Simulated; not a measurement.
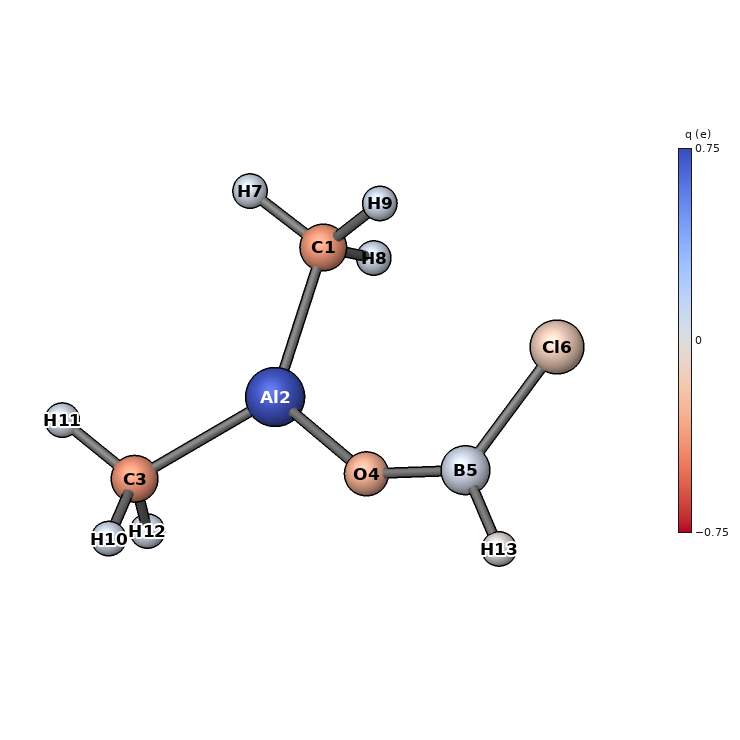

Atoms are coloured by their Mulliken charges. The computed structure is the end point of a PBE-D4/def2-SVP optimisation. No frequency run is at hand to confirm it as a minimum. Level of theory: RKS PBE-D4/def2-SVP.

Which atom carries the highest charge (most positive or least negative)?

Answer. Al2 (0.71 e).

And the lowest?

Answer. C3 (−0.38 e).

Give the Mulliken charges atom by atom.

```csv
atom,value (e)
C1,−0.37
Al2,0.71
C3,−0.38
O4,−0.27
B5,0.07
Cl6,−0.13
H7,0.06
H8,0.07
H9,0.07
H10,0.07
H11,0.06
H12,0.06
H13,−0.02
```

Mulliken values depend strongly on the basis set and can even reverse the polarity of a bond.

Run time: the run behind this (13 atoms in its input) needed 39 s of wall time on 2 threads of AMD EPYC 7R13. The host was shared with other jobs. The program was a development build.
